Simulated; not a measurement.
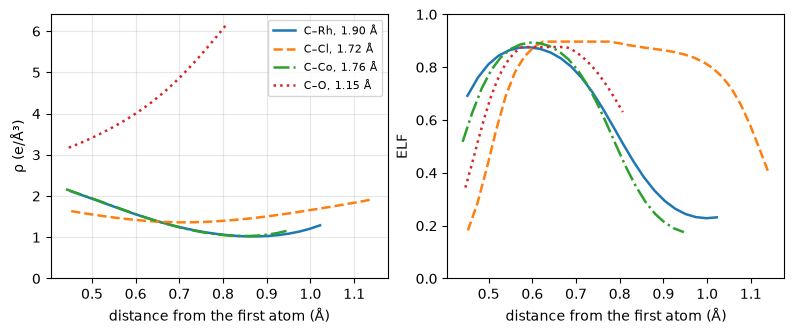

The picture shows: C$_{10}$ClCo$_{2}$O$_{9}$Rh. Electron density and electron localisation function along straight lines between neighbouring atoms. The curves leave out the atomic cores.

Geometry: PBE-D3(BJ)/def2-SVP; core potentials replace the inner electrons of Rh.

The calculation used an electronic-structure code, isolated molecule in a Gaussian basis; Kohn-Sham density functional theory, functional PBE0.

```xyz
23

C     0.1202   -0.0310   -1.2978
C     2.4251   -1.3697   -0.1107
C     0.3864   -1.7338    1.7557
C     0.2433   -2.7589   -0.8863
C    -2.5279   -1.3933   -0.5056
C    -1.9527    0.4158    1.8503
C    -2.5276    1.4319   -0.9978
C     2.4209    1.5083   -0.8695
C     0.1120    2.7262   -0.3031
C     1.2442    1.2280    1.7406
Cl    0.1973   -0.0703   -3.0192
Co    0.6682   -1.2919    0.0225
Co    0.8863    1.1667   -0.0353
O     3.5767   -1.4603   -0.1929
O     0.1843   -2.0594    2.8476
O     0.0056   -3.7163   -1.4901
O    -3.1467   -2.3295   -0.7821
O    -2.1842    0.6311    2.9591
O    -3.1835    2.1594   -1.6089
O     3.3972    1.7809   -1.4257
O    -0.3515    3.7762   -0.4655
O     1.4807    1.2650    2.8724
Rh   -1.4745    0.1248   -0.0578
```

Compare the contacts.

C–Rh (1.90 Å): ρ is about 1.1 e/Å³ halfway; the ELF peaks at about 0.90 in the valence shell of C, 0.6 Å from its nucleus, and is about 0.25 at the midpoint.
C–Cl (1.72 Å): ρ is about 1.5 e/Å³ halfway; the ELF peaks at about 0.90 between the atoms, as expected for localised, covalent bonding.
C–Co (1.76 Å): ρ is about 1 e/Å³ halfway; the ELF peaks at about 0.90 in the valence shell of C, 0.6 Å from its nucleus, and is about 0.25 at the midpoint.
C–O (1.15 Å): ρ at the midpoint is about 3.8 e/Å³; the ELF peaks at about 0.90 between the atoms; a short, multiple covalent bond.

Cost: the run behind this (23 atoms in its input) took 20 s on 8 threads of Intel Xeon Platinum 8488C (Sapphire Rapids). Launch command: `dft run input.yaml --threads 8 --pin off --max-ram 20880MiB --events-out events.jsonl --progress --plain --runs-dir runs`. The host was shared, so the time is rough. The program was a development build.
